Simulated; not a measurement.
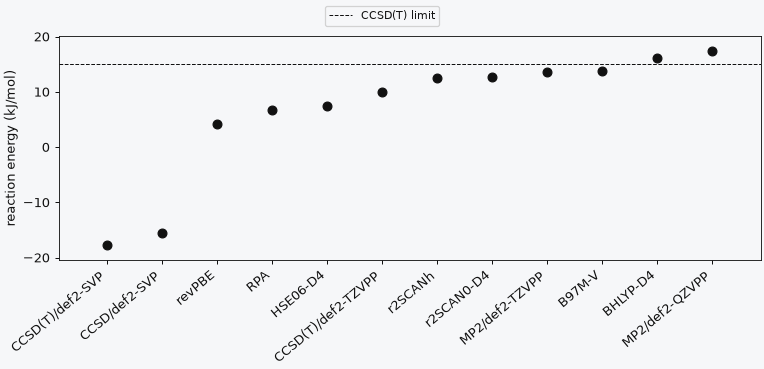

Electronic reaction energy of CH₈B₂Si (BBC[SiH3]) + Si₂H₅OF (O[SiH](F)[SiH3]) → BSi₂H₇O (B[SiH](O)[SiH3]) + CH₆BFSi (FBC[SiH3]) (SMILES in brackets) at several levels (functionals in def2-TZVPP unless a basis is named), isolated molecules at PBE0-D4 triple-zeta geometries, minima by their frequencies, no zero-point or thermal terms. The line is frozen-core CCSD(T) at the basis limit (MP2 extrapolated from triple and quadruple zeta, plus CCSD(T) less MP2 in a smaller set). RPA holds a correlation term that converges slowly with the basis, so part of the distance to the limit is basis error. No dispersion term is added to revPBE and r2SCANh. The distance of CCSD(T)/def2-SVP, CCSD/def2-SVP, CCSD(T)/def2-TZVPP, MP2/def2-TZVPP and MP2/def2-QZVPP to the limit includes basis error. The limit lies 5.1 kJ/mol from CCSD(T)/def2-TZVPP, so the line itself is uncertain by a part of that.

### Which level comes closest to the line (CCSD(T) limit), and which misses most?

Closest BHLYP-D4 (16.1 kJ/mol), against 15.0 kJ/mol; farthest CCSD(T)/def2-SVP (−17.7 kJ/mol).

### Give the values.

```csv
level,kJ/mol,less CCSD(T) limit
CCSD(T)/def2-SVP,−17.7,−32.7
CCSD/def2-SVP,−15.5,−30.6
revPBE,4.2,−10.9
RPA,6.7,−8.3
HSE06-D4,7.4,−7.7
CCSD(T)/def2-TZVPP,9.9,−5.1
r2SCANh,12.5,−2.6
r2SCAN0-D4,12.8,−2.3
MP2/def2-TZVPP,13.6,−1.4
B97M-V,13.8,−1.2
BHLYP-D4,16.1,1.0
MP2/def2-QZVPP,17.3,2.3
CCSD(T) limit,15.0,0.0
```

Caveats: one conformer of each flexible molecule.
